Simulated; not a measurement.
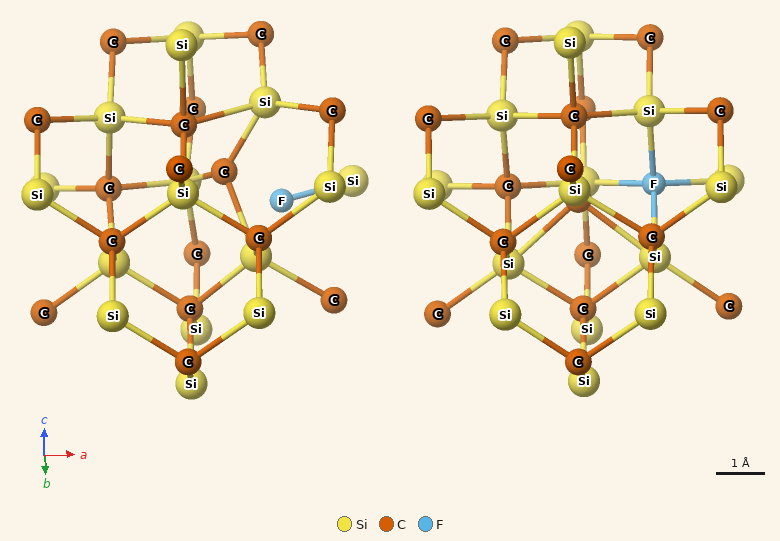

Two geometries of a defect cell of composition Si48C48F (cell charge +1), drawn at one scale. One is the start of a relaxation, the other its converged end. Style: ball-and-stick. Shown: the atoms within 4.2 Å of the atom that moves most (axes of the cell of the calculation (origin shifted)), from a free direction.

The calculation used an electronic-structure code, DFT, PBEsol, PAW, plane waves. (plane-wave cutoff 420 eV; k-point mesh 1 × 1 × 1; mesh shifted by (0.25, 0.25, 0.25); no spin polarisation; atoms relaxed in a fixed cell; force threshold 0.03 eV/Å; at most 80 steps)

Question: Which of the two is the end point?

Answer: The left one is the relaxed one. A C atom moves most: 1.07 Å roughly along [1 0 1]. Largest moves by element: C 1.07 Å, F 0.94 Å, Si 0.40 Å. The lattice vectors keep their values. Among the contacts that change: F–Si 1.906 → 2.912 Å, C–Si 2.022 → 3.013 Å, C–Si 1.980 → 2.726 Å, C–Si 2.386 → 1.757 Å. New bonds form: C–Si (2.39 → 1.76 Å), C–Si (2.41 → 1.96 Å). Bonds break: C–Si (1.98 → 2.73 Å), C–Si (2.02 → 3.01 Å), F–Si (1.91 → 2.91 Å). Among the angles between lasting bonds that change: C–Si–C 173.6° → 131.2°, C–Si–C 74.5° → 101.8°, C–Si–C 75.6° → 93.6°. Over 12 geometry steps the energy falls by 11.535 eV per cell of the calculation. The largest force component goes from 4.9 to 0.016 eV/Å.

Limits of the set-up: the cell is charged, on a uniform background, and energies carry no finite-size correction.

The PBEsol relaxation behind this (97 atoms in its input) needed 2.4 min of wall time on 7 threads of Arm Neoverse V2. Command: `dft run in.yaml --threads 7 --pin off --max-ram 13300MiB --runs-dir r --events-out ev --progress --plain`. The host was shared, and the program was a development build.
